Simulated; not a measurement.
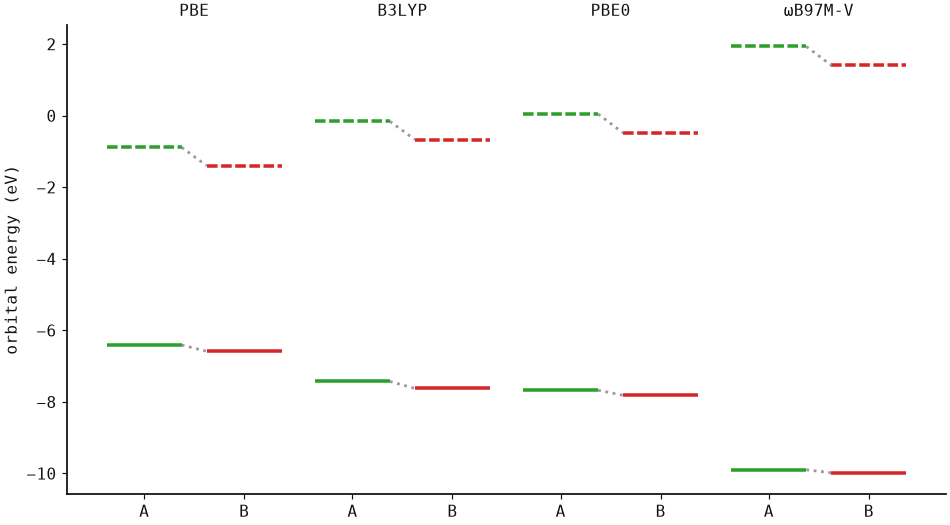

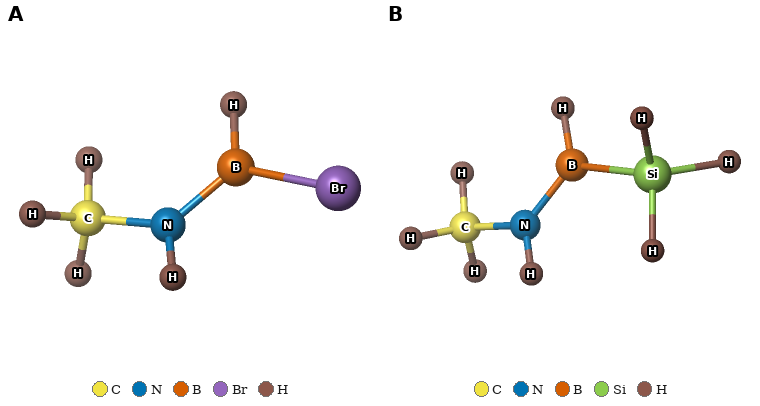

One change: A, CH₅BBrN (SMILES CNBBr), becomes B, CH₈BNSi (SMILES CNB[SiH3]). Br on B is replaced by SiH₃. HOMO (solid) and LUMO (dashed) computed in def2-TZVPP at PBE0-D4/def2-TZVP geometries, both minima by their frequencies, gas phase. Empty levels above zero depend strongly on the basis.

What does the change do to HOMO and LUMO?

PBE: the HOMO falls by 0.18 eV, the LUMO falls by 0.51 eV, and the separation goes from 5.52 to 5.19 eV. B3LYP: the HOMO falls by 0.19 eV, the LUMO falls by 0.51 eV, and the separation goes from 7.27 to 6.96 eV. PBE0: the HOMO falls by 0.14 eV, the LUMO falls by 0.53 eV, and the separation goes from 7.72 to 7.33 eV. ωB97M-V: the HOMO falls by 0.08 eV, the LUMO falls by 0.53 eV, and the separation goes from 11.83 to 11.39 eV.

Do the functionals agree on the effect?

They agree on the direction for both levels; the HOMO shift lies between −0.19 and −0.08 eV and the LUMO shift between −0.53 and −0.51 eV, while the separations themselves differ by up to 6.3 eV between functionals.

Known limits of this run: one conformer of each flexible molecule.
